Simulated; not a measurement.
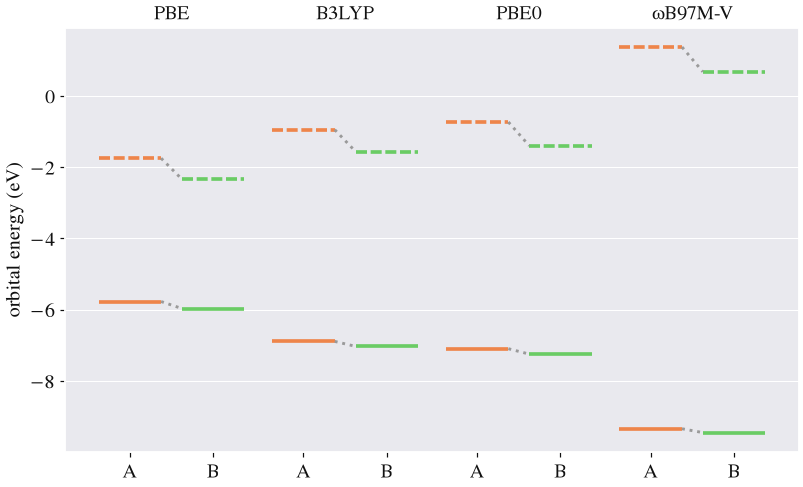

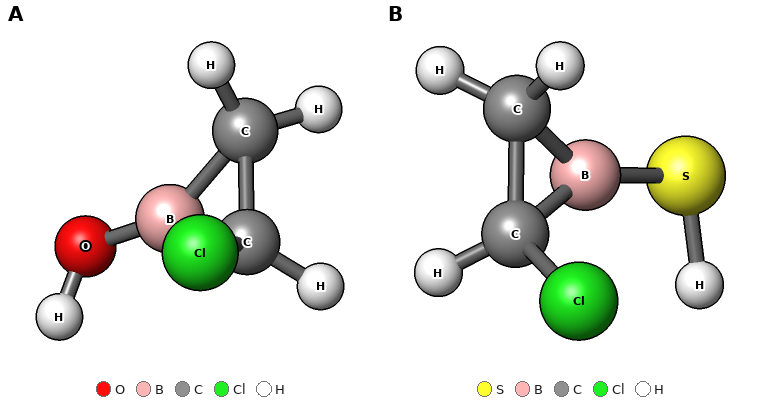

One change: A, C₂H₄BClO (SMILES OB1C[C@H]1Cl), becomes B, C₂H₄BClS (SMILES SB1C[C@@H]1Cl). OH on B is replaced by SH. HOMO (solid) and LUMO (dashed) computed in def2-TZVPP at PBE0-D4/def2-TZVP geometries, both minima by their frequencies, gas phase. Empty levels above zero depend strongly on the basis.

What does the change do to HOMO and LUMO?

Answer. PBE: the HOMO falls by 0.20 eV, the LUMO falls by 0.59 eV, and the separation goes from 4.02 to 3.63 eV. B3LYP: the HOMO falls by 0.14 eV, the LUMO falls by 0.61 eV, and the separation goes from 5.94 to 5.47 eV. PBE0: the HOMO falls by 0.15 eV, the LUMO falls by 0.66 eV, and the separation goes from 6.36 to 5.85 eV. ωB97M-V: the HOMO falls by 0.11 eV, the LUMO falls by 0.70 eV, and the separation goes from 10.72 to 10.13 eV.

Do the functionals agree on the effect?

Answer. They agree on the direction for both levels; the HOMO shift lies between −0.20 and −0.11 eV and the LUMO shift between −0.70 and −0.59 eV, while the separations themselves differ by up to 6.7 eV between functionals.
